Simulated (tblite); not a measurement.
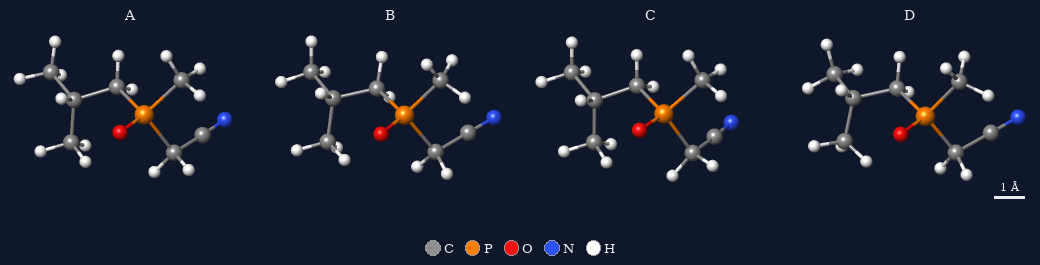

4 geometries from one relaxation of C7H14NOP, in shuffled order. A ball-and-stick model, seen at a tilt.

All numbers below come from GFN2-xTB geometry optimisation, gas phase (tblite 0.8.0). 

**Order the frames from highest to lowest energy.**

D, B, A, C. They are steps 0, 25, 71, 137, at +75.2 kJ/mol, +10.9 kJ/mol, +1.71 kJ/mol relative to the last. The largest move after the best rigid fit is that of the N atom, 1.21 Å. Largest moves by element: N 1.21 Å, H 1.04 Å, C 0.66 Å, O 0.27 Å, P 0.25 Å. Among the contacts that change: C–P 1.809 → 1.866 Å, C–C 1.479 → 1.427 Å, C–H 1.126 → 1.088 Å, C–P 1.804 → 1.841 Å. Among the angles between lasting bonds that change: C–P–O 107.4° → 113.9°, C–C–H 104.9° → 110.4°, P–C–H 107.5° → 111.9°. Groups turn about C–P by about 35°, C–C by about 30°, C–C by about 30°. After 137 geometry steps the energy has fallen by 75.2 kJ/mol. The run took 1.4 s on 1 thread of Arm Neoverse V1, on a shared host.
